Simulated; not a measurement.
Molecular dynamics of GaH2ClO (part 1 of 3)

System: GaH2ClO.
Method: RKS revPBE-D4/def2-mTZVP.

It belongs to a series of runs on one base structure; here: dynamics from the highest image of the converged band. Figures and captions count atoms from 1; the log counts them from 0 in places.

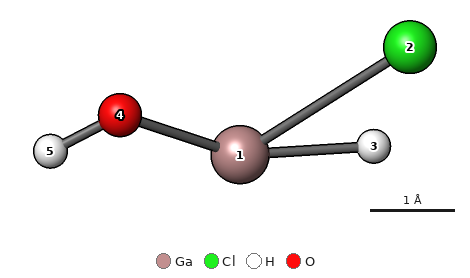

The input geometry (ball-and-stick view, seen at an oblique angle; atoms are numbered from 1 in the order of the input). Sticks mark near contacts.

**The input**
```yaml
crystal:
  periodic: [false, false, false]
  atoms:
    - { symbol: Ga, position_ang: [0.237663, -0.275808, -0.438382] }
    - { symbol: Cl, position_ang: [1.318451, 0.264701, 1.837191] }
    - { symbol: H, position_ang: [1.764722, -0.10788, 0.127671] }
    - { symbol: O, position_ang: [-1.554205, -0.270384, -0.188514] }
    - { symbol: H, position_ang: [-2.05933, -0.45733, -1.004266] }
basis:
  gaussian: { orbitals: def2-mTZVP }
hamiltonian:
  xc: revpbe
  dispersion: d4
md:
  timestep: 0.5
  n_steps: 200
  ensemble: nve
  temperature: 100.0
  initial_velocities: maxwell_boltzmann
  seed: 3084
```

Machine: 2 threads of Intel Xeon (Granite Rapids), 32 GiB of memory available, shared host.

Launched with:
```bash
dft run input.yaml --threads 2 --pin off --max-ram 3072MiB --backend cpu --events-out ev --progress --plain --runs-dir out
```

**What the program printed**
```
Engine: dft, x86_64-unknown-linux-gnu
Functional definition: revPBE
  parameter kappa = 1.245
  parameter beta = 0.06672455060314922
  exchange = pbe_x(kappa = kappa, mu = beta*pi^2/3)
  correlation = pbe_c(beta = beta)
844 factors; their error is unknown
mean field evaluation 1: about -66965.4795 eV, gradient 7.4e1 eV
mean field evaluation 2: about -66848.1509 eV, gradient 2.0e2 eV
mean field evaluation 4: about -66971.7762 eV, gradient 3.1e1 eV
mean field evaluation 8: about -66974.6905 eV, gradient 3.2e-1 eV
mean field evaluation 16: about -66974.6716 eV, gradient 9.2e-4 eV
mean field -66974.67162833 eV, -2461.2737852781 hartree, gradient 2.8e-5 eV, S^2 0.000000; 0 other end points of the search recorded, 0 dependent functions left out
the calculation of the forces begins
reference -66974.67167098 eV, -2461.2737868454 hartree; 29, 29 occupied and 59, 59 virtual orbitals, 844 factors
md step     0: t =     0.00 fs  T =   100.0 K  F+E_penalty+E_count = -66974.90188070 eV  E_kin = 0.038778 eV  conserved = -66974.86310270 eV  (29 SCF iters)
these checks for a lower state are left out or cut short: starts, cluster_reference, orbital_swaps, neighbouring_geometries, increment
844 factors; their error is unknown
mean field -66974.67149951 eV, -2461.2737805443 hartree, gradient 1.8e-5 eV, S^2 0.000000; 0 other end points of the search recorded, 0 dependent functions left out
the calculation of the forces begins
reference -66974.67154217 eV, -2461.2737821118 hartree; 29, 29 occupied and 59, 59 virtual orbitals, 844 factors
md step     1: t =     0.50 fs  T =    99.5 K  F+E_penalty+E_count = -66974.90168088 eV  E_kin = 0.038582 eV  conserved = -66974.86309895 eV  (30 SCF iters)
[... from here on the SCF iterations and repeated set-up lines of each step are left out, up to the last step ...]
md step     2: t =     1.00 fs  T =    98.2 K  F+E_penalty+E_count = -66974.90118750 eV  E_kin = 0.038096 eV  conserved = -66974.86309150 eV  (30 SCF iters)
md step     3: t =     1.50 fs  T =    96.5 K  F+E_penalty+E_count = -66974.90051684 eV  E_kin = 0.037433 eV  conserved = -66974.86308335 eV  (30 SCF iters)
md step     4: t =     2.00 fs  T =    94.7 K  F+E_penalty+E_count = -66974.89979701 eV  E_kin = 0.036720 eV  conserved = -66974.86307734 eV  (30 SCF iters)
md step     5: t =     2.50 fs  T =    93.0 K  F+E_penalty+E_count = -66974.89912312 eV  E_kin = 0.036048 eV  conserved = -66974.86307509 eV  (30 SCF iters)
md step     6: t =     3.00 fs  T =    91.4 K  F+E_penalty+E_count = -66974.89853158 eV  E_kin = 0.035455 eV  conserved = -66974.86307645 eV  (30 SCF iters)
md step     7: t =     3.50 fs  T =    90.1 K  F+E_penalty+E_count = -66974.89800264 eV  E_kin = 0.034923 eV  conserved = -66974.86307958 eV  (30 SCF iters)
md step     8: t =     4.00 fs  T =    88.7 K  F+E_penalty+E_count = -66974.89748936 eV  E_kin = 0.034408 eV  conserved = -66974.86308184 eV  (30 SCF iters)
md step     9: t =     4.50 fs  T =    87.4 K  F+E_penalty+E_count = -66974.89695930 eV  E_kin = 0.033878 eV  conserved = -66974.86308082 eV  (30 SCF iters)
md step    10: t =     5.00 fs  T =    86.0 K  F+E_penalty+E_count = -66974.89643058 eV  E_kin = 0.033355 eV  conserved = -66974.86307580 eV  (30 SCF iters)
md step    11: t =     5.50 fs  T =    84.9 K  F+E_penalty+E_count = -66974.89598319 eV  E_kin = 0.032915 eV  conserved = -66974.86306810 eV  (30 SCF iters)
md step    12: t =     6.00 fs  T =    84.3 K  F+E_penalty+E_count = -66974.89573821 eV  E_kin = 0.032678 eV  conserved = -66974.86306064 eV  (30 SCF iters)
md step    13: t =     6.50 fs  T =    84.5 K  F+E_penalty+E_count = -66974.89581253 eV  E_kin = 0.032756 eV  conserved = -66974.86305650 eV  (30 SCF iters)
md step    14: t =     7.00 fs  T =    85.6 K  F+E_penalty+E_count = -66974.89627064 eV  E_kin = 0.033213 eV  conserved = -66974.86305744 eV  (23 SCF iters)
md step    15: t =     7.50 fs  T =    87.8 K  F+E_penalty+E_count = -66974.89709824 eV  E_kin = 0.034035 eV  conserved = -66974.86306278 eV  (29 SCF iters)
md step    16: t =     8.00 fs  T =    90.6 K  F+E_penalty+E_count = -66974.89821271 eV  E_kin = 0.035143 eV  conserved = -66974.86306975 eV  (30 SCF iters)
md step    17: t =     8.50 fs  T =    93.9 K  F+E_penalty+E_count = -66974.89950593 eV  E_kin = 0.036431 eV  conserved = -66974.86307481 eV  (30 SCF iters)
md step    18: t =     9.00 fs  T =    97.5 K  F+E_penalty+E_count = -66974.90089864 eV  E_kin = 0.037823 eV  conserved = -66974.86307543 eV  (30 SCF iters)
md step    19: t =     9.50 fs  T =   101.4 K  F+E_penalty+E_count = -66974.90238073 eV  E_kin = 0.039310 eV  conserved = -66974.86307092 eV  (30 SCF iters)
md step    20: t =    10.00 fs  T =   105.6 K  F+E_penalty+E_count = -66974.90402145 eV  E_kin = 0.040959 eV  conserved = -66974.86306280 eV  (29 SCF iters)
md step    21: t =    10.50 fs  T =   110.6 K  F+E_penalty+E_count = -66974.90594752 eV  E_kin = 0.042894 eV  conserved = -66974.86305360 eV  (29 SCF iters)
md step    22: t =    11.00 fs  T =   116.7 K  F+E_penalty+E_count = -66974.90830331 eV  E_kin = 0.045257 eV  conserved = -66974.86304584 eV  (29 SCF iters)
md step    23: t =    11.50 fs  T =   124.2 K  F+E_penalty+E_count = -66974.91121168 eV  E_kin = 0.048171 eV  conserved = -66974.86304079 eV  (29 SCF iters)
md step    24: t =    12.00 fs  T =   133.4 K  F+E_penalty+E_count = -66974.91475337 eV  E_kin = 0.051715 eV  conserved = -66974.86303817 eV  (29 SCF iters, 3 dispersion substeps)
md step    25: t =    12.50 fs  T =   144.2 K  F+E_penalty+E_count = -66974.91897308 eV  E_kin = 0.055937 eV  conserved = -66974.86303603 eV  (29 SCF iters, 3 dispersion substeps)
md step    26: t =    13.00 fs  T =   157.0 K  F+E_penalty+E_count = -66974.92391032 eV  E_kin = 0.060879 eV  conserved = -66974.86303164 eV  (29 SCF iters, 3 dispersion substeps)
md step    27: t =    13.50 fs  T =   171.8 K  F+E_penalty+E_count = -66974.92964155 eV  E_kin = 0.066619 eV  conserved = -66974.86302283 eV  (29 SCF iters, 3 dispersion substeps)
md step    28: t =    14.00 fs  T =   189.0 K  F+E_penalty+E_count = -66974.93631389 eV  E_kin = 0.073305 eV  conserved = -66974.86300912 eV  (29 SCF iters, 3 dispersion substeps)
md step    29: t =    14.50 fs  T =   209.3 K  F+E_penalty+E_count = -66974.94415233 eV  E_kin = 0.081160 eV  conserved = -66974.86299260 eV  (29 SCF iters, 3 dispersion substeps)
md step    30: t =    15.00 fs  T =   233.3 K  F+E_penalty+E_count = -66974.95343060 eV  E_kin = 0.090454 eV  conserved = -66974.86297689 eV  (29 SCF iters, 3 dispersion substeps)
md step    31: t =    15.50 fs  T =   261.6 K  F+E_penalty+E_count = -66974.96441468 eV  E_kin = 0.101448 eV  conserved = -66974.86296637 eV  (29 SCF iters, 3 dispersion substeps)
md step    32: t =    16.00 fs  T =   294.8 K  F+E_penalty+E_count = -66974.97729707 eV  E_kin = 0.114333 eV  conserved = -66974.86296454 eV  (29 SCF iters, 3 dispersion substeps)
md step    33: t =    16.50 fs  T =   333.1 K  F+E_penalty+E_count = -66974.99214594 eV  E_kin = 0.129173 eV  conserved = -66974.86297319 eV  (29 SCF iters, 3 dispersion substeps)
md step    34: t =    17.00 fs  T =   376.2 K  F+E_penalty+E_count = -66975.00888090 eV  E_kin = 0.145888 eV  conserved = -66974.86299300 eV  (30 SCF iters, 3 dispersion substeps)
md step    35: t =    17.50 fs  T =   423.5 K  F+E_penalty+E_count = -66975.02726772 eV  E_kin = 0.164242 eV  conserved = -66974.86302541 eV  (30 SCF iters, 3 dispersion substeps)
md step    36: t =    18.00 fs  T =   474.1 K  F+E_penalty+E_count = -66975.04690663 eV  E_kin = 0.183833 eV  conserved = -66974.86307412 eV  (29 SCF iters, 3 dispersion substeps)
md step    37: t =    18.50 fs  T =   526.2 K  F+E_penalty+E_count = -66975.06718929 eV  E_kin = 0.204043 eV  conserved = -66974.86314587 eV  (29 SCF iters, 3 dispersion substeps)
md step    38: t =    19.00 fs  T =   577.6 K  F+E_penalty+E_count = -66975.08721416 eV  E_kin = 0.223965 eV  conserved = -66974.86324885 eV  (29 SCF iters, 3 dispersion substeps)
md step    39: t =    19.50 fs  T =   624.8 K  F+E_penalty+E_count = -66975.10568499 eV  E_kin = 0.242296 eV  conserved = -66974.86338862 eV  (29 SCF iters, 3 dispersion substeps)
md step    40: t =    20.00 fs  T =   663.5 K  F+E_penalty+E_count = -66975.12085593 eV  E_kin = 0.257295 eV  conserved = -66974.86356104 eV  (30 SCF iters, 3 dispersion substeps)
md step    41: t =    20.50 fs  T =   688.2 K  F+E_penalty+E_count = -66975.13062928 eV  E_kin = 0.266887 eV  conserved = -66974.86374250 eV  (29 SCF iters, 3 dispersion substeps)
md step    42: t =    21.00 fs  T =   693.9 K  F+E_penalty+E_count = -66975.13294298 eV  E_kin = 0.269062 eV  conserved = -66974.86388112 eV  (29 SCF iters, 3 dispersion substeps)
md step    43: t =    21.50 fs  T =   677.3 K  F+E_penalty+E_count = -66975.12655378 eV  E_kin = 0.262654 eV  conserved = -66974.86389968 eV  (29 SCF iters, 3 dispersion substeps)
md step    44: t =    22.00 fs  T =   640.6 K  F+E_penalty+E_count = -66975.11214462 eV  E_kin = 0.248422 eV  conserved = -66974.86372312 eV  (28 SCF iters, 3 dispersion substeps)
md step    45: t =    22.50 fs  T =   593.1 K  F+E_penalty+E_count = -66975.09333252 eV  E_kin = 0.230000 eV  conserved = -66974.86333230 eV  (29 SCF iters, 3 dispersion substeps)
md step    46: t =    23.00 fs  T =   551.8 K  F+E_penalty+E_count = -66975.07678625 eV  E_kin = 0.213965 eV  conserved = -66974.86282159 eV  (29 SCF iters, 3 dispersion substeps)
md step    47: t =    23.50 fs  T =   537.1 K  F+E_penalty+E_count = -66975.07067859 eV  E_kin = 0.208278 eV  conserved = -66974.86240031 eV  (29 SCF iters, 3 dispersion substeps)
md step    48: t =    24.00 fs  T =   565.4 K  F+E_penalty+E_count = -66975.08154596 eV  E_kin = 0.219253 eV  conserved = -66974.86229254 eV  (29 SCF iters, 3 dispersion substeps)
md step    49: t =    24.50 fs  T =   640.7 K  F+E_penalty+E_count = -66975.11103681 eV  E_kin = 0.248450 eV  conserved = -66974.86258635 eV  (29 SCF iters, 3 dispersion substeps)
md step    50: t =    25.00 fs  T =   751.7 K  F+E_penalty+E_count = -66975.15466958 eV  E_kin = 0.291505 eV  conserved = -66974.86316506 eV  (28 SCF iters, 3 dispersion substeps)
md step    51: t =    25.50 fs  T =   876.2 K  F+E_penalty+E_count = -66975.20355025 eV  E_kin = 0.339763 eV  conserved = -66974.86378745 eV  (29 SCF iters, 3 dispersion substeps)
md step    52: t =    26.00 fs  T =   989.4 K  F+E_penalty+E_count = -66975.24791426 eV  E_kin = 0.383675 eV  conserved = -66974.86423915 eV  (29 SCF iters, 3 dispersion substeps)
md step    53: t =    26.50 fs  T =  1072.6 K  F+E_penalty+E_count = -66975.28034884 eV  E_kin = 0.415923 eV  conserved = -66974.86442592 eV  (29 SCF iters, 3 dispersion substeps)
md step    54: t =    27.00 fs  T =  1116.5 K  F+E_penalty+E_count = -66975.29732108 eV  E_kin = 0.432952 eV  conserved = -66974.86436863 eV  (29 SCF iters, 3 dispersion substeps)
md step    55: t =    27.50 fs  T =  1121.5 K  F+E_penalty+E_count = -66975.29902578 eV  E_kin = 0.434879 eV  conserved = -66974.86414668 eV  (29 SCF iters, 3 dispersion substeps)
md step    56: t =    28.00 fs  T =  1094.6 K  F+E_penalty+E_count = -66975.28832820 eV  E_kin = 0.424482 eV  conserved = -66974.86384585 eV  (29 SCF iters, 3 dispersion substeps)
md step    57: t =    28.50 fs  T =  1047.0 K  F+E_penalty+E_count = -66975.26953575 eV  E_kin = 0.406004 eV  conserved = -66974.86353196 eV  (29 SCF iters, 3 dispersion substeps)
md step    58: t =    29.00 fs  T =   990.6 K  F+E_penalty+E_count = -66975.24738546 eV  E_kin = 0.384140 eV  conserved = -66974.86324508 eV  (29 SCF iters, 3 dispersion substeps)
md step    59: t =    29.50 fs  T =   937.0 K  F+E_penalty+E_count = -66975.22636305 eV  E_kin = 0.363359 eV  conserved = -66974.86300429 eV  (29 SCF iters, 3 dispersion substeps)
md step    60: t =    30.00 fs  T =   896.2 K  F+E_penalty+E_count = -66975.21032734 eV  E_kin = 0.347511 eV  conserved = -66974.86281612 eV  (30 SCF iters, 3 dispersion substeps)
md step    61: t =    30.50 fs  T =   875.9 K  F+E_penalty+E_count = -66975.20234840 eV  E_kin = 0.339668 eV  conserved = -66974.86268080 eV  (30 SCF iters, 3 dispersion substeps)
md step    62: t =    31.00 fs  T =   882.1 K  F+E_penalty+E_count = -66975.20465531 eV  E_kin = 0.342055 eV  conserved = -66974.86260048 eV  (29 SCF iters, 3 dispersion substeps)
md step    63: t =    31.50 fs  T =   918.0 K  F+E_penalty+E_count = -66975.21858360 eV  E_kin = 0.356000 eV  conserved = -66974.86258382 eV  (30 SCF iters, 3 dispersion substeps)
md step    64: t =    32.00 fs  T =   984.6 K  F+E_penalty+E_count = -66975.24443882 eV  E_kin = 0.381789 eV  conserved = -66974.86264947 eV  (28 SCF iters, 3 dispersion substeps)
md step    65: t =    32.50 fs  T =  1079.0 K  F+E_penalty+E_count = -66975.28122326 eV  E_kin = 0.418397 eV  conserved = -66974.86282594 eV  (28 SCF iters, 3 dispersion substeps)
md step    66: t =    33.00 fs  T =  1194.2 K  F+E_penalty+E_count = -66975.32623689 eV  E_kin = 0.463093 eV  conserved = -66974.86314427 eV  (29 SCF iters, 3 dispersion substeps)
md step    67: t =    33.50 fs  T =  1317.9 K  F+E_penalty+E_count = -66975.37467423 eV  E_kin = 0.511054 eV  conserved = -66974.86361981 eV  (29 SCF iters, 3 dispersion substeps)
md step    68: t =    34.00 fs  T =  1431.9 K  F+E_penalty+E_count = -66975.41950127 eV  E_kin = 0.555281 eV  conserved = -66974.86422072 eV  (28 SCF iters, 3 dispersion substeps)
md step    69: t =    34.50 fs  T =  1514.4 K  F+E_penalty+E_count = -66975.45207897 eV  E_kin = 0.587249 eV  conserved = -66974.86482978 eV  (28 SCF iters, 3 dispersion substeps)
md step    70: t =    35.00 fs  T =  1544.3 K  F+E_penalty+E_count = -66975.46407195 eV  E_kin = 0.598850 eV  conserved = -66974.86522192 eV  (28 SCF iters, 3 dispersion substeps)
md step    71: t =    35.50 fs  T =  1510.6 K  F+E_penalty+E_count = -66975.45087528 eV  E_kin = 0.585765 eV  conserved = -66974.86511025 eV  (27 SCF iters, 3 dispersion substeps)
md step    72: t =    36.00 fs  T =  1422.0 K  F+E_penalty+E_count = -66975.41574073 eV  E_kin = 0.551428 eV  conserved = -66974.86431276 eV  (28 SCF iters, 3 dispersion substeps)
md step    73: t =    36.50 fs  T =  1312.7 K  F+E_penalty+E_count = -66975.37205050 eV  E_kin = 0.509045 eV  conserved = -66974.86300571 eV  (28 SCF iters, 3 dispersion substeps)
md step    74: t =    37.00 fs  T =  1233.6 K  F+E_penalty+E_count = -66975.34020423 eV  E_kin = 0.478383 eV  conserved = -66974.86182115 eV  (28 SCF iters, 3 dispersion substeps)
md step    75: t =    37.50 fs  T =  1229.1 K  F+E_penalty+E_count = -66975.33812963 eV  E_kin = 0.476630 eV  conserved = -66974.86149949 eV  (26 SCF iters, 3 dispersion substeps)
md step    76: t =    38.00 fs  T =  1310.9 K  F+E_penalty+E_count = -66975.37062173 eV  E_kin = 0.508350 eV  conserved = -66974.86227129 eV  (27 SCF iters, 3 dispersion substeps)
md step    77: t =    38.50 fs  T =  1450.4 K  F+E_penalty+E_count = -66975.42608858 eV  E_kin = 0.562448 eV  conserved = -66974.86364058 eV  (27 SCF iters, 3 dispersion substeps)
md step    78: t =    39.00 fs  T =  1595.8 K  F+E_penalty+E_count = -66975.48364064 eV  E_kin = 0.618801 eV  conserved = -66974.86483977 eV  (29 SCF iters, 3 dispersion substeps)
md step    79: t =    39.50 fs  T =  1699.2 K  F+E_penalty+E_count = -66975.52431749 eV  E_kin = 0.658916 eV  conserved = -66974.86540141 eV  (29 SCF iters, 3 dispersion substeps)
md step    80: t =    40.00 fs  T =  1735.6 K  F+E_penalty+E_count = -66975.53835273 eV  E_kin = 0.673043 eV  conserved = -66974.86530992 eV  (28 SCF iters, 3 dispersion substeps)
md step    81: t =    40.50 fs  T =  1704.9 K  F+E_penalty+E_count = -66975.52592118 eV  E_kin = 0.661116 eV  conserved = -66974.86480480 eV  (28 SCF iters, 3 dispersion substeps)
md step    82: t =    41.00 fs  T =  1623.9 K  F+E_penalty+E_count = -66975.49388515 eV  E_kin = 0.629735 eV  conserved = -66974.86414996 eV  (29 SCF iters, 3 dispersion substeps)
md step    83: t =    41.50 fs  T =  1517.2 K  F+E_penalty+E_count = -66975.45186269 eV  E_kin = 0.588336 eV  conserved = -66974.86352705 eV  (28 SCF iters, 3 dispersion substeps)
md step    84: t =    42.00 fs  T =  1408.9 K  F+E_penalty+E_count = -66975.40935454 eV  E_kin = 0.546329 eV  conserved = -66974.86302572 eV  (29 SCF iters, 3 dispersion substeps)
md step    85: t =    42.50 fs  T =  1319.1 K  F+E_penalty+E_count = -66975.37420623 eV  E_kin = 0.511532 eV  conserved = -66974.86267404 eV  (29 SCF iters, 3 dispersion substeps)
md step    86: t =    43.00 fs  T =  1262.5 K  F+E_penalty+E_count = -66975.35202806 eV  E_kin = 0.489558 eV  conserved = -66974.86247015 eV  (29 SCF iters, 3 dispersion substeps)
md step    87: t =    43.50 fs  T =  1247.4 K  F+E_penalty+E_count = -66975.34611888 eV  E_kin = 0.483715 eV  conserved = -66974.86240372 eV  (29 SCF iters, 3 dispersion substeps)
md step    88: t =    44.00 fs  T =  1276.7 K  F+E_penalty+E_count = -66975.35756440 eV  E_kin = 0.495096 eV  conserved = -66974.86246823 eV  (28 SCF iters, 3 dispersion substeps)
md step    89: t =    44.50 fs  T =  1347.8 K  F+E_penalty+E_count = -66975.38531810 eV  E_kin = 0.522652 eV  conserved = -66974.86266571 eV  (28 SCF iters, 3 dispersion substeps)
```

Timing: the revPBE-D4/def2-mTZVP dynamics run behind this (5 atoms in its input) took 1.8 min on 2 threads of Intel Xeon 6975P-C (Granite Rapids). The machine was shared with other jobs. The program was a development build.
